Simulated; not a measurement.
```cif
data_structure
_symmetry_space_group_name_H-M 'P 1'
_symmetry_Int_Tables_number 1
_cell_length_a 5.4743
_cell_length_b 6.7353
_cell_length_c 11.6646
_cell_angle_alpha 90.058
_cell_angle_beta 90.017
_cell_angle_gamma 90.072
_cell_volume 430.08
loop_
_atom_site_label
_atom_site_type_symbol
_atom_site_fract_x
_atom_site_fract_y
_atom_site_fract_z
_atom_site_occupancy
Zn1 Zn 0.99607 0.12990 0.29448 1
Zn2 Zn 0.00086 0.37513 0.04578 1
Zn3 Zn 0.99071 0.61810 0.29149 1
Zn4 Zn 0.50530 0.11422 0.45960 1
Zn5 Zn 0.99588 0.11433 0.78902 1
Zn6 Zn 0.50728 0.87720 0.70321 1
Zn7 Zn 0.50262 0.61878 0.95646 1
Zn8 Zn 0.00225 0.88178 0.54283 1
Sn1 Sn 0.50167 0.88107 0.21363 1
Sn2 Sn 0.50162 0.64198 0.46480 1
Sn3 Sn 0.51406 0.37216 0.20869 1
Sn4 Sn 0.99065 0.87115 0.04199 1
Sn5 Sn 0.98888 0.36298 0.53253 1
Sn6 Sn 0.99915 0.63896 0.78903 1
Sn7 Sn 0.49337 0.37251 0.71074 1
Sn8 Sn 0.50238 0.13145 0.95573 1
N1 N 0.37106 0.62495 0.29327 1
N2 N 0.88630 0.37421 0.20806 1
N3 N 0.86982 0.11455 0.45524 1
N4 N 0.37697 0.87303 0.04181 1
N5 N 0.36978 0.12841 0.29446 1
N6 N 0.87973 0.87282 0.21049 1
N7 N 0.87964 0.62662 0.45794 1
N8 N 0.37426 0.37856 0.04234 1
N9 N 0.38023 0.62756 0.79273 1
N10 N 0.87743 0.37368 0.70772 1
N11 N 0.88164 0.12652 0.95730 1
N12 N 0.36842 0.88356 0.54428 1
N13 N 0.36996 0.12034 0.79101 1
N14 N 0.87189 0.88023 0.70541 1
N15 N 0.87522 0.61858 0.95754 1
N16 N 0.37489 0.37467 0.54038 1
```

Space group P1; a generated structure, not necessarily the stable one.

The calculation used an electronic-structure code, DFT PBE0, scalar-relativistic, plane waves, PAW.

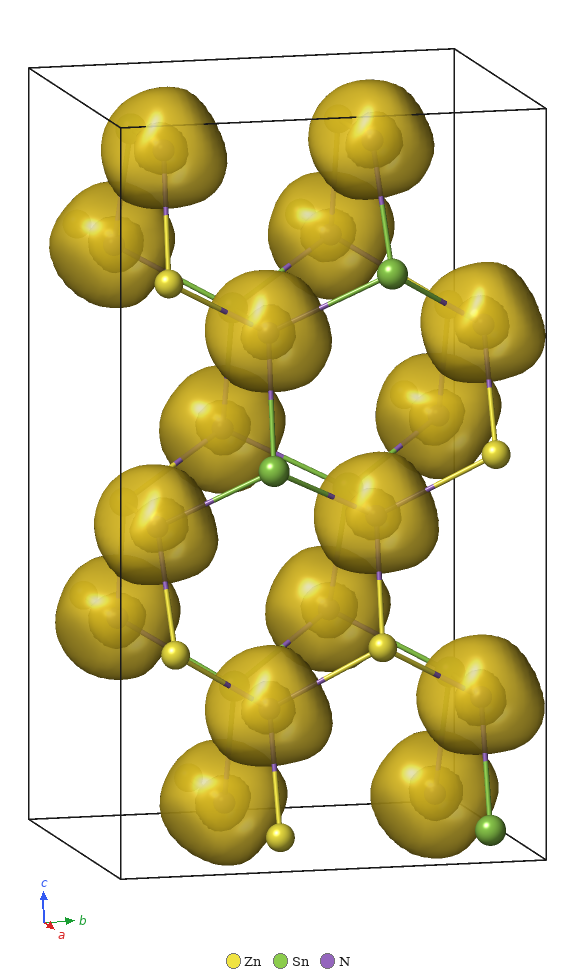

ZnSnN2. Isosurface of the electron localisation function at 0.65 (yellow), seen slightly off an axis. Only the valence region is drawn (cores and ρ < 0.01 e/Å³ removed). Sticks mark near contacts.

In a PAW calculation such maps are meaningful between the atoms, not at the nuclei.

What do the ELF domains correspond to?

Answer. The surface consists of 16 regions wrapped around N (the valence shell of each), counted in one cell of 32 atoms. Regions shared between cells count once. Along the contacts the grid gives the following. Zn–N (1.97 Å): the ELF peaks at about 0.85 in the valence shell of N, 0.6 Å from its nucleus, and is about 0.35 at the midpoint. Sn–N (2.01 Å): the ELF peaks at about 0.80 in the valence shell of N, 0.7 Å from its nucleus, and is about 0.40 at the midpoint.

Cost: the PBE0 single point behind this (32 atoms in its input) took 2.8 min (wall time) on 8 threads of Arm Neoverse V2, with a peak memory of 9.3 GiB. Launch command: `dft run input.yaml --threads 8 --pin off --max-ram 49152MiB --backend cpu --events-out ev --progress --plain --runs-dir out`. The host was shared with other jobs. The program was a development build.
